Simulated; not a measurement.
TiBr3: single-point calculation

The run: single-point calculation of TiBr3 (Pm-3m, 8 atoms in the cell). Method and program: DFT PBE+U, scalar-relativistic, plane waves, PAW, Ueff = 3 eV on Ti d, spin-polarised.

The structure was built on a prototype by a generator; it need not be a known phase. It belongs to a series of runs on one base structure; here: antiferromagnetic, doubled cell, propagation vector (0, 1/2, 1/2). Figures and captions count atoms from 1; the log counts them from 0 in places.

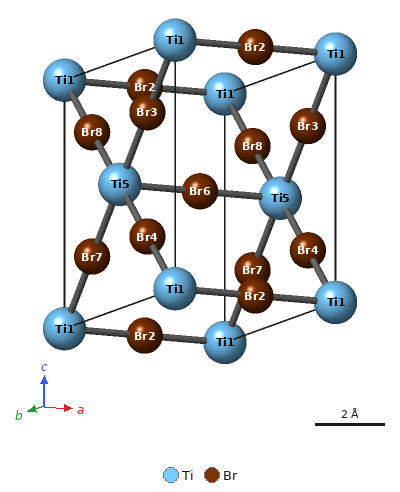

The structure (ball-and-stick view of the reduced cell, seen at an oblique angle; atoms are numbered from 1 in the order of the input). An atom can appear more than once, as a periodic image. Near neighbours in the periodic cell (some may lie outside the picture): Ti has 6 Br at 2.62 Å; Br has 2 Ti at 2.62 Å.

The input
```yaml
crystal:
  lattice:
    - [5.2359135949, 0.0, 0.0]
    - [0.0, 5.2359135949, 5.2359135949]
    - [0.0, 0.0, 10.4718271898]
  atoms:
    - { symbol: Ti, position: [0.0, 0.0, 0.0], spin: 1.0 }
    - { symbol: Br, position: [0.5, 0.0, 0.0] }
    - { symbol: Br, position: [0.0, 0.0, 0.25] }
    - { symbol: Br, position: [0.0, 0.5, 0.75] }
    - { symbol: Ti, position: [0.0, 0.0, 0.5], spin: -1.0 }
    - { symbol: Br, position: [0.5, 0.0, 0.5] }
    - { symbol: Br, position: [0.0, 0.0, 0.75] }
    - { symbol: Br, position: [0.0, 0.5, 0.25] }
basis:
  ecutwfc: 420
  ecutrho_ratio: 4
kpoints:
  mp_grid: { grid: [6, 6, 3] }
hamiltonian:
  xc: pbe
  hubbard: { sites: [{ species: Ti, l: d, u_eff: 3.0 }] }
scf:
  occupations: { method: gaussian, width: 0.05 }
  lower_state_search: "off"
output:
  forces: true
  stress: true
  eigenvalues: true
  populations: true
  hubbard: { sites: [{ species: Ti, l: d }] }
magnetization:
  spin_polarized: true
checkpoint:
  read: start.run
  write: ck
  compress: false
  write_wavefunctions: false
  write_every: 100000
```

Run on 2 threads of Arm Neoverse V2, 24 GiB of memory available, shared host.

Command:
```bash
dft run input.yaml --threads 2 --pin off --max-ram 2662MiB --backend cpu --events-out ev --progress --plain --runs-dir out
```

Output
```
checkpoint.read: the saved state is not known to keep all of this run's symmetry; the run is made under 2 of its 16 symmetry operations, on 56 k-points of its mesh in the place of 24
Ti: projections on atomic orbitals take those of the free atom [Ne] 3s2 3p6 3d2 4s2, of charge +0.00 (hamiltonian.pseudopotentials.projection_atoms); the dataset's partial waves leave at most 4.1e-7 of an orbital's norm unspanned inside its sphere
Br: projections on atomic orbitals take those of the free atom [Ar 3d10] 4s2 4p5, of charge +0.00 (hamiltonian.pseudopotentials.projection_atoms); the dataset's partial waves leave at most 2.8e-6 of an orbital's norm unspanned inside its sphere
Engine: dft, aarch64-unknown-linux-gnu
Pseudopotentials: kind: paw
Pseudopotential: Ti, paw, valence charge 12, recommended cutoff 420 eV (normal), Ti.paw
Pseudopotential: Br, paw, valence charge 7, recommended cutoff 420 eV (normal), Br.paw
Functional definition: PBE
  parameter kappa = 0.804
  parameter beta = 0.06672455060314922
  exchange = pbe_x(kappa = kappa, mu = beta*pi^2/3)
  correlation = pbe_c(beta = beta)
Crystal: 8 atoms, lattice volume = 287.083 Å³
Basis set: ecut = 420 eV, 5633 PW (Γ), exchange–correlation on 72×100×144 points (8 copies of the dense FFT grid, shifted against one another)
Bands: 42, of which v1, the nominal top of the filled ones, is band 33 counted from 1 (32 counted from 0)
Symmetry: 2 space group operations
k-points: 56 of 108
Non-local potential: Ti, projectors of the file, l = 0: 3, l = 1: 2, l = 2: 3, l = 3: 1
Non-local potential: Br, projectors of the file, l = 0: 2, l = 1: 2, l = 2: 2
PAW form: soft (Blöchl's): semilocal exchange-correlation on the pseudo side does not see the compensation charge
PAW one-centre angular grid: Ti, 590 points (default); XC on 64 Gauss nodes
PAW one-centre angular grid: Br, 110 points (default); XC on 64 Gauss nodes
Initial density: read from a saved state, or passed on in memory by an earlier SCF of this step, an earlier step, the calling program or the single point that the run made first
Stability of the state it starts from, as read at its close in the collinear treatment: could not be told (lowest Ritz value 0.035 of the free energy's curvature over one without interaction, by its minimisation under the symmetry group of the SCF that read it); nothing settles its magnetic order
Starting moments: Σ|m| = 2 μB on 2 of 8 sites; this step starts from the density that it was given
Initial wavefunctions: pseudopotential atomic-orbital guess
Functional: x = pbe(κ = 0.804, μ = 0.2195149727645171), c = pbe(β = 0.06672455060314922)
iter 1 solved again at ethr=1.37e-6 eV; its pass at ethr=3.10e-3 eV (dr2=9.04e-4 eV) is discarded
SCF iter   1: F=—  HF=-21702.456751 eV  |F-HF|=—  |Δ(HF+E_count)|=         —  Δρ=2.43e-4 (↑2.43e-4 ↓2.43e-4)  dr2=9.23e-4  dr2_m=1.08e-5  M=0.000 μB ∫|m|=2.312 μB  β_m=0.30  ethr=1.37e-6  ⟨swp⟩=3.0  Hψ=33567  notcnv=0
preconditioner: auto → Resta (q_TF=auto, 2.135 Å⁻¹)  ε∞=5.6  [insulator: Δε(μ)=1.241 eV  Ē_g=7.237 eV  σ=0.050 eV  W_gap=1.00  n_scr=46 (ndim 8)  ℏωp=15.5 eV  f_vac=0.209  D(μ)=0.00/eV (n_scr^D=0)  ε∞_Penn≈5.6]
spin=Collinear: Resta preconditioning applied to the charge; magnetization (m = ρ↑ − ρ↓) channel mixes plain (no charge-response kernel on spin).
SCF iter   2: F=—  HF=-21702.456660 eV  |F-HF|=—  |Δ(HF+E_count)|=   9.06e-5  Δρ=1.25e-4 (↑1.25e-4 ↓1.25e-4)  dr2=1.53e-4  dr2_m=3.50e-6  M=0.000 μB ∫|m|=2.311 μB  β_m=0.41  ethr=1.37e-6  ⟨swp⟩=1.4  Hψ=4802  notcnv=0
SCF iter   3: F=—  HF=-21702.456685 eV  |F-HF|=—  |Δ(HF+E_count)|=   2.47e-5  Δρ=6.27e-5 (↑6.27e-5 ↓6.27e-5)  dr2=2.45e-5  dr2_m=1.15e-6  M=0.000 μB ∫|m|=2.312 μB  β_m=0.61  ethr=2.31e-7  ⟨swp⟩=1.8  Hψ=5200  notcnv=0
SCF iter   4: F=—  HF=-21702.456482 eV  |F-HF|=—  |Δ(HF+E_count)|=   2.03e-4  Δρ=1.29e-5 (↑1.29e-5 ↓1.29e-5)  dr2=1.32e-6  dr2_m=1.26e-7  M=0.000 μB ∫|m|=2.313 μB  β_m=0.80  ethr=3.71e-8  ⟨swp⟩=2.3  Hψ=7591  notcnv=0
SCF iter   5: F=—  HF=-21702.456483 eV  |F-HF|=—  |Δ(HF+E_count)|=   1.02e-6  Δρ=7.19e-6 (↑7.19e-6 ↓7.18e-6)  dr2=2.48e-7  dr2_m=6.53e-8  M=0.000 μB ∫|m|=2.313 μB  β_m=0.90  ethr=2.00e-9  ⟨swp⟩=2.1  Hψ=7816  notcnv=0
SCF iter   6: F=—  HF=-21702.456484 eV  |F-HF|=—  |Δ(HF+E_count)|=   1.21e-6  Δρ=5.93e-6 (↑5.90e-6 ↓5.93e-6)  dr2=7.63e-8  dr2_m=5.25e-8  M=0.000 μB ∫|m|=2.313 μB  β_m=0.95  ethr=1.52e-10  ⟨swp⟩=6.6  Hψ=20259  notcnv=0
SCF iter   7: F=—  HF=-21702.456485 eV  |F-HF|=—  |Δ(HF+E_count)|=   1.16e-6  Δρ=5.52e-6 (↑5.52e-6 ↓5.21e-6)  dr2=8.40e-8  dr2_m=3.93e-8  M=0.000 μB ∫|m|=2.313 μB  β_m=0.98  ethr=1.16e-10  ⟨swp⟩=5.2  Hψ=18386  notcnv=0
SCF iter   8: F=—  HF=-21702.456486 eV  |F-HF|=—  |Δ(HF+E_count)|=   1.28e-6  Δρ=5.18e-6 (↑4.81e-6 ↓5.18e-6)  dr2=1.47e-7  dr2_m=2.87e-8  M=0.000 μB ∫|m|=2.313 μB  β_m=0.25  ethr=1.16e-10  ⟨swp⟩=5.6  Hψ=19338  notcnv=0
iter 9 did not close the SCF: its close was put off for a magnetic moment that had not settled (scf_convergence_deferred on its scf_iter line)
SCF iter   9: F=-21702.456487 eV  HF=-21702.456487 eV  |F-HF|=9.55e-8  |Δ(HF+E_count)|=   1.16e-6  Δρ=3.79e-6 (↑3.79e-6 ↓3.74e-6)  dr2=4.02e-8  dr2_m=1.80e-8  M=0.000 μB ∫|m|=2.313 μB  β_m=0.33  ethr=1.16e-10  ⟨swp⟩=2.8  Hψ=19362  notcnv=0
iter 10 did not close the SCF: its close was put off for a magnetic moment that had not settled (scf_convergence_deferred on its scf_iter line)
SCF iter  10: F=-21702.456489 eV  HF=-21702.456489 eV  |F-HF|=4.86e-8  |Δ(HF+E_count)|=   1.33e-6  Δρ=2.70e-6 (↑2.70e-6 ↓2.67e-6)  dr2=2.75e-8  dr2_m=9.17e-9  M=0.000 μB ∫|m|=2.313 μB  β_m=0.71  ethr=6.09e-11  ⟨swp⟩=2.4  Hψ=20706  notcnv=0
SCF iter  11: F=-21702.456490 eV  HF=-21702.456490 eV  |F-HF|=5.64e-9  |Δ(HF+E_count)|=   1.30e-6  Δρ=8.04e-7 (↑8.04e-7 ↓7.94e-7)  dr2=3.33e-9  dr2_m=7.70e-10  M=0.000 μB ∫|m|=2.313 μB  ethr=4.16e-11  ⟨swp⟩=3.7  Hψ=21545  notcnv=0
SCF 1 converged in 11 iterations: F = -21702.456490 eV  dr2 = 3.33e-9
  greatest PAW one-centre occupation: 0.999 electrons in one spin orbital (limit 2), on the Ti atom at site 4 (counted from 0), in its partial waves of l = 0
```

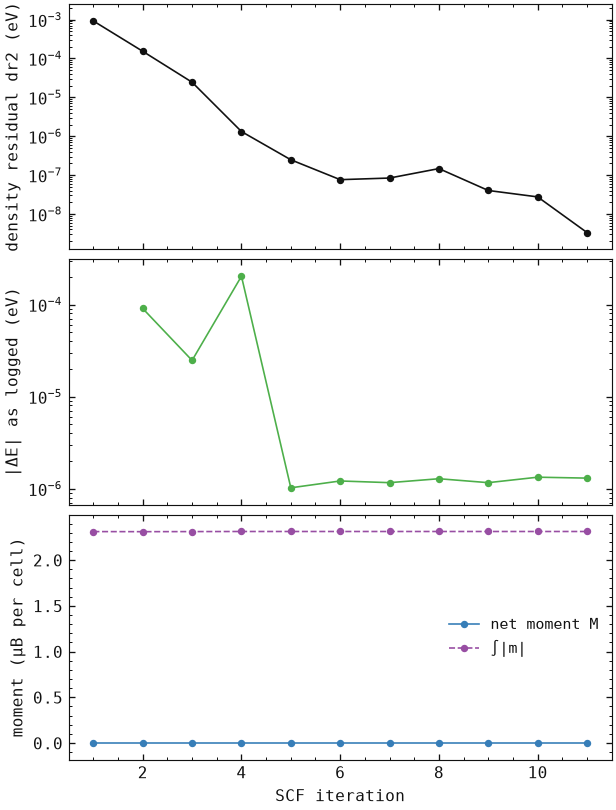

Convergence of the self-consistent field: density residual dr2, size of the energy change and magnetic moment against the SCF iteration. The residual falls almost steadily, with no more than small rises. The net moment stays at 0.0 μB per cell.

```
WARN: this result may not be the lowest state: it starts from a saved state, and a run that led to that state saw a lower one. See that run's warnings
SCF converged after 11 iterations
Magnetization: 0.0000 μB (33.0000 up, 33.0000 down)
Absolute magnetization: 2.3000 μB (∫|ρ↑−ρ↓|, with the PAW one-centre terms)
Spin contamination: 1.0187 ħ² per cell (⟨S²⟩ above its minimum at these occupations)
Per-site moments (μB) at R_I (Å): [(0.8991941218033478, 1.0799071789481252), (-0.013390115926791167, 1.0799071789481252), (-0.009980098512312735, 1.0799071789481252), (0.009979807265892112, 1.0799071789481252), (-0.8991940373688674, 1.079907178948125), (0.013390707813991251, 1.0799071789481252), (-0.00998009851231269, 1.079907178948125), (0.0099798072658921, 1.0799071789481252)]
Free energy (F): -21702.456490 eV
Harris-Foulkes:  -21702.456490 eV  (|F-HF|=5.64e-9)
Internal energy: -21702.456490 eV  (E = F + TS)
E sigma→0 (E₀):  -21702.456490 eV
Fermi energy:    2.055725 eV
--- Per-component energies (eV) ---
  E_band       = -783.039648
  E_kinetic    = 1335.496576
  E_local      = -5218.400046  (includes V_loc(G=0)·N_el)
  E_nonlocal   = 438.768746
  E_hartree    = 1964.980028
  E_xc         = -1778.899099
  E_vxc        = -860.765090  (∫ρ·V_xc dr)
  E_hubbard    = 3.542320  (on-site DFT+U / exact-exchange correction)
  E_vhub       = -0.171747  (the Hubbard potential's part of the band-sum identity)
  E_paw        = -15573.290801  (= ΣΔE_a)
  E_vpaw       = -407.929078  (= ΣTr[D̂ρ^β])
  E_aug_tail   = 0.000220  (compensation charges beyond the density's cutoff)
  E_ewald      = -2874.654436
  E_smearing   = -0.000000  (= −TS)
  E_closure    = -0.000000  (closes the sum)
  Σ components = -21702.456490   (vs F -21702.456490, Δ=0.00e0)
--- Forces (eV/Å), atoms counted from 1 ---
  atom   1  Ti     0.00000000     0.00000000     0.00000000
  atom   2  Br     0.00000000     0.00000000     0.00000000
  atom   3  Br     0.00174062    -0.00133985    -0.23165773
  atom   4  Br     0.00174068     0.23165383     0.00133983
  atom   5  Ti     0.00000000     0.00000000     0.00000000
  atom   6  Br     0.00000000     0.00000000     0.00000000
  atom   7  Br    -0.00174062     0.00133985     0.23165773
  atom   8  Br    -0.00174068    -0.23165383    -0.00133983
  max |Σ_I F_I| component: 6.94e-18 eV/Å
--- Stress (GPa, compression-positive) ---
       -0.065260      -0.085032       0.085031
       -0.085038      -0.088264      -0.010260
        0.085037      -0.010260      -0.088267
  P = ⅓ Tr σ = -0.0806 GPa (-0.806 kbar)
--- Band table (eV; the first three rows and the last of 112) ---
  k-point 0 ↑: bands = ["-56.9126", "-56.0131", "-33.3256", "-33.0186", "-32.9862", "-32.9843", "-31.8718", "-31.7749", "-12.7495", "-12.2866", "-12.1632", "-12.1510", "-12.0174", "-11.9976", "-2.9577", "-1.8745", "-1.8212", "-1.8074", "-1.5697", "-1.4970", "-1.3181", "-0.5412", "-0.0672", "0.0410", "0.0619", "0.5522", "0.5646", "0.5784", "0.7169", "0.7694", "0.7775", "0.7824", "1.4044", "2.6801", "2.7720", "2.8412", "3.2895", "3.4671", "3.6825", "3.8112", "4.8072", "5.6716"]
  k-point 1 ↑: bands = ["-56.9126", "-56.0131", "-33.3256", "-33.0186", "-32.9861", "-32.9843", "-31.8718", "-31.7749", "-12.6600", "-12.4489", "-12.1172", "-12.0799", "-12.0380", "-12.0296", "-2.6502", "-2.0845", "-1.7531", "-1.7263", "-1.5933", "-1.5041", "-1.2581", "-0.4533", "-0.0181", "0.1205", "0.1449", "0.1748", "0.3223", "0.4244", "0.4838", "0.5277", "0.7264", "1.0542", "1.1105", "2.8046", "2.9545", "3.0573", "3.4425", "3.5831", "3.6748", "3.9049", "4.7765", "5.0627"]
  k-point 2 ↑: bands = ["-56.9126", "-56.0131", "-33.3256", "-33.0186", "-32.9861", "-32.9843", "-31.8718", "-31.7749", "-12.7039", "-12.3760", "-12.1532", "-12.0949", "-12.0362", "-12.0070", "-2.7972", "-1.9534", "-1.8020", "-1.7662", "-1.5802", "-1.4468", "-1.3376", "-0.4300", "-0.0734", "0.0526", "0.1570", "0.3046", "0.3976", "0.4167", "0.5190", "0.6862", "0.7261", "1.0560", "1.2351", "2.7236", "2.8427", "2.9509", "3.4347", "3.5381", "3.6689", "3.7913", "4.8112", "5.3477"]
  k-point 55 ↓: bands = ["-56.9126", "-56.0132", "-33.3261", "-33.0188", "-32.9865", "-32.9848", "-31.8722", "-31.7754", "-12.3239", "-12.3193", "-12.1921", "-12.1804", "-12.0885", "-12.0853", "-3.0160", "-2.9338", "-1.6792", "-1.5902", "-1.5554", "-1.4572", "-1.4225", "-1.0479", "-0.8368", "-0.6105", "-0.5615", "-0.3916", "0.5338", "0.6501", "0.6888", "0.7219", "1.1804", "1.2211", "1.3439", "3.2604", "3.2619", "3.7808", "3.8246", "3.9422", "4.1526", "5.0800", "5.1935", "5.4226"]
Occupation matrices written to [file]
--- Löwdin populations: 8 sites ---
  site symbol       q [e]    m [muB]
     0     Ti     10.9845     1.0532
     1     Br      7.2967    -0.0187
     2     Br      7.2988    -0.0160
     3     Br      7.2988     0.0160
     4     Ti     10.9845    -1.0532
     5     Br      7.2967     0.0187
     6     Br      7.2988    -0.0160
     7     Br      7.2988     0.0160
  spilling = 0.003671 (of n_electrons = 66.000000)
--- Occupation matrices: 2 shells (run DFT+U table (all-electron-ortho-atomic); ε = 5.48e-3) ---
  Ti0 d_3D: site group Oh (m-3m); on the run's cell D4h (4/mmm)
  Ti0 d_3D up     Tr n = 1.7304  λ = 0.129 0.136 0.225 0.251 0.990  [xz 0.95 (T2g 0.95) T2g(0.95)/Eg(0.95) | yz 0.60 (T2g 1.00) T2g(1.00)/B2g(0.60) | x2-y2 0.92 (Eg 0.96) Eg(0.96)/A1g(0.54) | z2 0.95 (Eg 1.00) Eg(1.00)/B1g(0.55) | xy 0.60 (T2g 1.00) T2g(1.00)/Eg(0.61)]
  Ti0 d_3D dn     Tr n = 0.6883  λ = 0.072 0.104 0.110 0.195 0.208  [xy 0.66 (T2g 1.00) T2g(1.00)/Eg(0.66) | xz 0.40 (T2g 1.00) T2g(1.00)/Eg(0.64) | xz 0.58 (T2g 0.99) T2g(0.99)/Eg(0.69) | x2-y2 0.82 (Eg 0.99) Eg(0.99)/B1g(0.66) | z2 0.82 (Eg 1.00) Eg(1.00)/A1g(0.67)]
  Ti4 d_3D: site group Oh (m-3m); on the run's cell D4h (4/mmm)
  Ti4 d_3D up     Tr n = 0.6883  λ = 0.072 0.104 0.110 0.195 0.208  [xz 0.66 (T2g 1.00) T2g(1.00)/Eg(0.66) | xy 0.40 (T2g 1.00) T2g(1.00)/Eg(0.64) | xy 0.58 (T2g 0.99) T2g(0.99)/Eg(0.69) | z2 0.98 (Eg 0.99) Eg(0.99)/B1g(0.66) | x2-y2 0.99 (Eg 1.00) Eg(1.00)/A1g(0.67)]
  Ti4 d_3D dn     Tr n = 1.7304  λ = 0.129 0.136 0.225 0.251 0.990  [xy 0.95 (T2g 0.95) T2g(0.95)/Eg(0.95) | yz 0.60 (T2g 1.00) T2g(1.00)/B2g(0.60) | z2 0.86 (Eg 0.96) Eg(0.96)/A1g(0.54) | x2-y2 0.90 (Eg 1.00) Eg(1.00)/B1g(0.55) | xz 0.60 (T2g 1.00) T2g(1.00)/Eg(0.61)]
  Tr n, λ and their labels are of the run-group-symmetrised matrices; stabiliser: 4 of 64 elements of G0×{1,Θ} (closed), max defect 2.1e-5 at τ = 1.2e-3
```

File populations.tsv
```
# site	symbol	l	j	q_up	q_dn
# orbitals = lowdin
# n_electrons = 66.000000
# spilling = 0.003671
# projection_atom_Ti: [Ne] 3s2 3p6 3d2 4s2
# projection_atom_Br: [Ar 3d10] 4s2 4p5
0	Ti	0_3S	-	0.989153	0.989261
0	Ti	0_4S	-	0.283247	0.272014
0	Ti	1_3P	-	2.998306	2.998116
0	Ti	2_3D	-	1.748103	0.706252
1	Br	0_4S	-	0.936034	0.936569
1	Br	1_4P	-	2.703005	2.721137
2	Br	0_4S	-	0.936426	0.936391
2	Br	1_4P	-	2.705006	2.721006
3	Br	0_4S	-	0.936391	0.936426
3	Br	1_4P	-	2.721006	2.705006
4	Ti	0_3S	-	0.989261	0.989153
4	Ti	0_4S	-	0.272014	0.283247
4	Ti	1_3P	-	2.998116	2.998306
4	Ti	2_3D	-	0.706252	1.748102
5	Br	0_4S	-	0.936569	0.936034
5	Br	1_4P	-	2.721137	2.703004
6	Br	0_4S	-	0.936426	0.936391
6	Br	1_4P	-	2.705006	2.721006
7	Br	0_4S	-	0.936391	0.936426
7	Br	1_4P	-	2.721006	2.705006
```

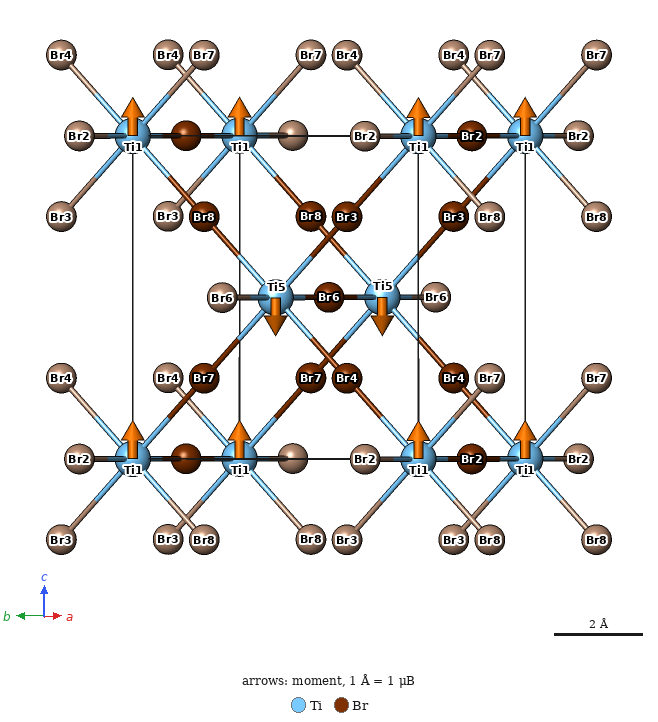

Magnetic moments of the sites as orange arrows (ball-and-stick view of the reduced cell, seen at an oblique angle; neighbours outside the cell are drawn fainter; atoms are numbered from 1 in the order of the input); small moments hardly show. The run is collinear, so the axis drawn is arbitrary. Site moments: Ti1 (0.90 μB); Ti5 (−0.90 μB). They are counted near the atoms and needn't add up to the moment of the cell.

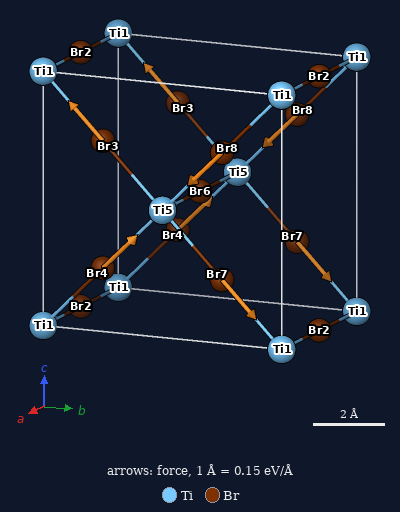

Forces on the atoms as orange arrows (ball-and-stick view of the reduced cell, seen slightly off an axis; atoms are numbered from 1 in the order of the input). The largest act on Br3, Br4, Br7, Br8 (0.23 eV/Å). The geometry is not a stationary point of this energy.

Key numbers

- outcome: converged
- space group (tolerance 0.01 Å): Pm-3m (221)
- electrons treated: 66
- free energy: −21702.4565 eV
- Fermi energy: 2.056 eV
- gap on the k-point mesh: 1.25 eV
- net moment of the cell: 0.00 μB
- integrated absolute moment: 2.30 μB
- pressure: −0.08 GPa
- largest force (length of the vector): 0.232 eV/Å
- wall time: 79 s (CPU time 2.6 min)
- peak memory: 1.5 GiB
